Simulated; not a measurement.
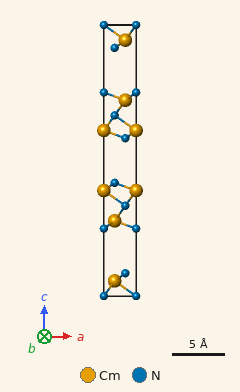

This is the input geometry for a relaxation of a crystal of Cm2N3 (built on the Bi2Te3 type). A ball-and-stick model of the conventional cell (3 times the calculation's cell), seen along the b axis. Lengths and directions refer to the drawn axes.

Case: volume × 1.070.

Theory: DFT PBE, scalar-relativistic, plane waves, PAW.

The input:
```yaml
crystal:
  lattice:
    - [1.8061929704, 1.0428059975, 8.7770479168]
    - [-1.8061929704, 1.0428059975, 8.7770479168]
    - [0.0, -2.0856119954, 8.7770479168]
  atoms:
    - { symbol: Cm, position: [0.3892275553, 0.3892275553, 0.3892275553], spin: 6.05 }
    - { symbol: Cm, position: [0.6107724447, 0.6107724447, 0.6107724447], spin: 6.05 }
    - { symbol: "N", position: [0.0, 0.0, 0.0] }
    - { symbol: "N", position: [0.2489414331, 0.2489414331, 0.2489414331] }
    - { symbol: "N", position: [0.7510585669, 0.7510585669, 0.7510585669] }
basis:
  ecutwfc: 420
  ecutrho_ratio: 4
kpoints:
  mp_grid: { grid: [10, 10, 10] }
hamiltonian:
  xc: pbe
scf:
  occupations: { method: gaussian, width: 0.05 }
output:
  forces: true
  stress: true
  eigenvalues: true
  populations: true
magnetization:
  spin_polarized: true
relax:
  f_tol: 0.01
  max_steps: 40
  cell: { stress_tol: 0.1, fix: [volume] }
```

Predict the outcome.

Answer. The largest moves relative to the cell, 0.064 Å, are those of N4 and N5. N5 goes along −c. By element the largest moves are N 0.064 Å, Cm 0.041 Å. The drawn cell changes at constant volume: a = b 3.612 → 3.579 Å (−0.9 %), c 26.331 → 26.829 Å (+1.9 %). Near-neighbour distances that change, for instance: Cm1–N3 2.553 → 2.529 Å, Cm1–N5 2.216 → 2.195 Å. The space group stays R-3m (No. 166). Over 4 accepted moves (6 points after the start) the energy falls by 24.0 meV per cell of the calculation. The largest force component goes from 0.21 to 0.00036 eV/Å. Pressure: −2.70 GPa at the start and −0.13 GPa at the end. The line search rejected the trial step at point 1 of the run. At 1 point the geometry stayed and the basis and grid were re-selected for the new cell (energy shift of 0.5 meV per cell of the calculation at most each time). The run may lie on a higher electronic state than the lowest, so the end point isn't shown to be the ground-state structure.

The structure at the end:

```xyz
5
Lattice="1.7894 1.0331 8.9430 -1.7894 1.0331 8.9430 0.0000 -2.0662 8.9430" Properties=species:S:1:pos:R:3 pbc="T T T"
Cm    0.0000    0.0000   10.4011
Cm    0.0000    0.0000   16.4279
N     0.0000    0.0000    0.0000
N     0.0000    0.0000    6.7429
N     0.0000    0.0000   20.0861
```

The end point in the same view:

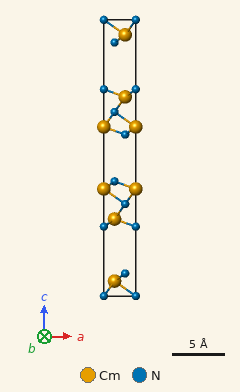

Time and hardware: the PBE fixed-volume relaxation behind this (5 atoms in its input) took 3.8 min of wall time on 4 threads (processor not recorded). The program was a development build.
